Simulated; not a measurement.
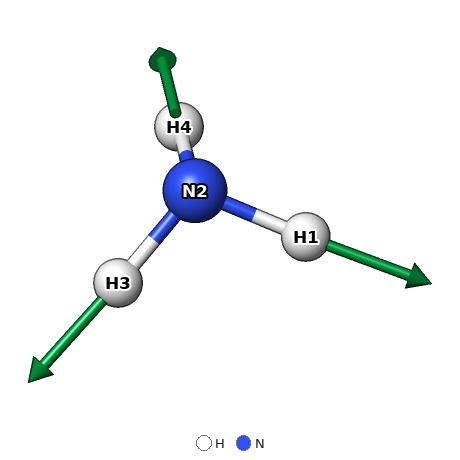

The arrows show one normal mode. Harmonic vibrations computed with RKS PBE0-D4/def2-TZVP at a stationary point of the same level.

### Describe the motion.

Mostly in-phase stretching of 3 N–H bonds.

### At what wavenumber does it lie?

3502 cm⁻¹; it is mode 4 of 6 counted from the lowest.

Cost: the PBE0-D4/def2-TZVP vibrational analysis behind this (4 atoms in its input) needed 3.2 s on 4 threads of AMD EPYC 9R14. The host was shared with other jobs. The program was a development build.
